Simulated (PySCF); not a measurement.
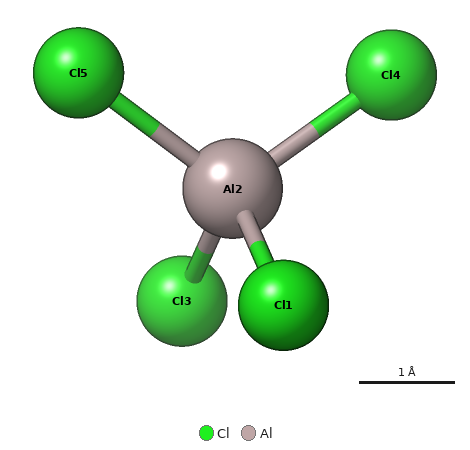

**Figure 1.** The input geometry (ball-and-stick view, seen at a tilt; atoms are numbered from 1 in the order of the input). Sticks mark near contacts. Bond lengths as drawn: Al–Cl 2.10 to 2.13 Å.

**AlCl4 (charge −1): geometry relaxation**

System: AlCl4, charge −1.
Method: PBE0-D3(BJ)/def2-SVPD geometry optimisation, gas phase (PySCF 2.14.0).

The input
```
{"job": {"xc": "PBE0", "basis": "def2-SVPD", "d3": "d3bj", "grid": 2, "kind": "geom", "shake": 0.01}, "charge": -1, "multiplicity": 1, "parts": [{"atoms": "0-3", "charge": 0, "multiplicity": 1}, {"atoms": "4-4", "charge": -1, "multiplicity": 1}]}
Cl     0.230495     2.007578     0.118043
Al    -0.526085     0.083181    -0.272197
Cl    -0.462173    -1.061829     1.495248
Cl     0.703994    -0.829579    -1.759373
Cl    -2.522963     0.200139    -0.954139
```

The first line tells a small driver script what to run in PySCF; the rest is the geometry in Å.

Hardware: 1 CPU thread, shared host.

Run as:
```bash
OMP_NUM_THREADS=1 python <driver script> task.json out
```

The program's output
```
step   0  E = -2082.29433482  max force = 0.019910
step   1  E = -2082.29805398  max force = 0.003456
step   2  E = -2082.29818187  max force = 0.001449
step   3  E = -2082.29820741  max force = 0.000207
step   4  E = -2082.29820760  max force = 0.000114
optimisation converged
```

Trajectory as extended XYZ (Å, eV, eV/Å), 5 frames, from step=0 to step=4
```
5
Properties=species:S:1:pos:R:3:forces:R:3 step=0 energy=-56662.11495
Cl    0.2305    2.0076    0.1180    0.3572   1.0238   0.1989
Al   -0.5261    0.0832   -0.2722    0.1492  -0.1934  -0.2900
Cl   -0.4622   -1.0618    1.4952    0.0231  -0.5883   0.8694
Cl    0.7040   -0.8296   -1.7594    0.3367  -0.3020  -0.4601
Cl   -2.5230    0.2001   -0.9541   -0.8662   0.0599  -0.3182
5
Properties=species:S:1:pos:R:3:forces:R:3 step=1 energy=-56662.21616
Cl    0.2442    2.1451    0.2047   -0.0582  -0.1647  -0.0346
Al   -0.5152    0.1388   -0.2063   -0.0402   0.0290   0.0421
Cl   -0.4597   -1.0495    1.6248   -0.0034   0.0942  -0.1540
Cl    0.7224   -0.8089   -1.7291   -0.0759   0.0552   0.0904
Cl   -2.5775    0.2745   -0.9138    0.1777  -0.0137   0.0561
5
Properties=species:S:1:pos:R:3:forces:R:3 step=2 energy=-56662.21964
Cl    0.2427    2.1385    0.2041   -0.0238  -0.0714  -0.0146
Al   -0.5157    0.1396   -0.2055   -0.0253   0.0204   0.0295
Cl   -0.4605   -1.0464    1.6182   -0.0013   0.0393  -0.0654
Cl    0.7178   -0.8062   -1.7244   -0.0242   0.0169   0.0280
Cl   -2.5701    0.2746   -0.9120    0.0745  -0.0052   0.0225
5
Properties=species:S:1:pos:R:3:forces:R:3 step=3 energy=-56662.22033
Cl    0.2425    2.1333    0.2042    0.0015  -0.0023   0.0001
Al   -0.5164    0.1403   -0.2046   -0.0073   0.0075   0.0106
Cl   -0.4616   -1.0447    1.6133   -0.0001  -0.0009  -0.0009
Cl    0.7145   -0.8046   -1.7216    0.0060  -0.0054  -0.0084
Cl   -2.5649    0.2757   -0.9110    0.0000   0.0010  -0.0015
5
Properties=species:S:1:pos:R:3:forces:R:3 step=4 energy=-56662.22034
Cl    0.2435    2.1329    0.2048    0.0013  -0.0018   0.0002
Al   -0.5166    0.1404   -0.2044   -0.0040   0.0041   0.0059
Cl   -0.4622   -1.0451    1.6131   -0.0004  -0.0006  -0.0009
Cl    0.7143   -0.8049   -1.7219    0.0027  -0.0029  -0.0043
Cl   -2.5648    0.2767   -0.9113    0.0004   0.0012  -0.0009
```

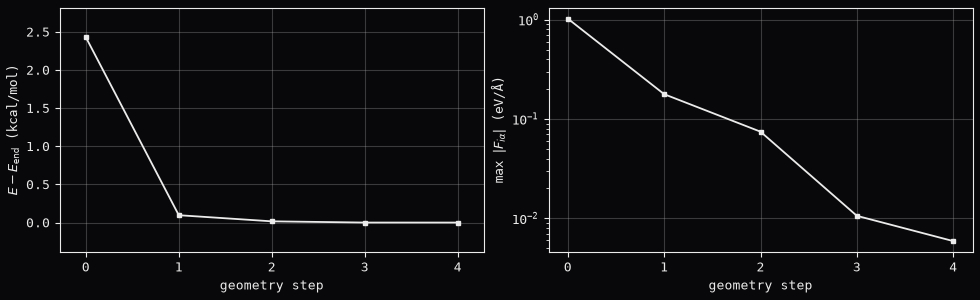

**Figure 2.** Progress of the relaxation, step by step (steps are counted from 0).

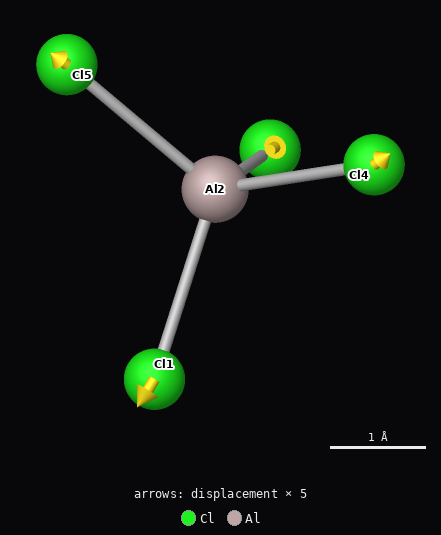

**Figure 3.** The starting structure with the displacements as yellow arrows, magnified 5 times (ball-and-stick view, seen at a tilt). The two geometries are laid on each other by the best rigid fit. After 4 geometry steps the energy has fallen by 2.43 kcal/mol. The largest force component goes from 1 to 0.0059 eV/Å. Cl1 moves most after the best rigid fit: 0.070 Å. By element the largest moves are Cl 0.070 Å, Al 0.012 Å. Among the contacts that change: Cl1–Al2 2.104 → 2.171 Å, Al2–Cl3 2.107 → 2.171 Å, Al2–Cl4 2.135 → 2.171 Å. (Atoms are counted from 1 in the order of the input.)

Summary

| quantity | value |
| --- | --- |
| outcome | converged |
| total energy | −2082.298208 hartree |
| point group | Td |
| wall time | 33 s |
| peak memory | 0.58 GiB |

Hardware: one thread of Arm Neoverse V2. The machine was shared with other jobs.
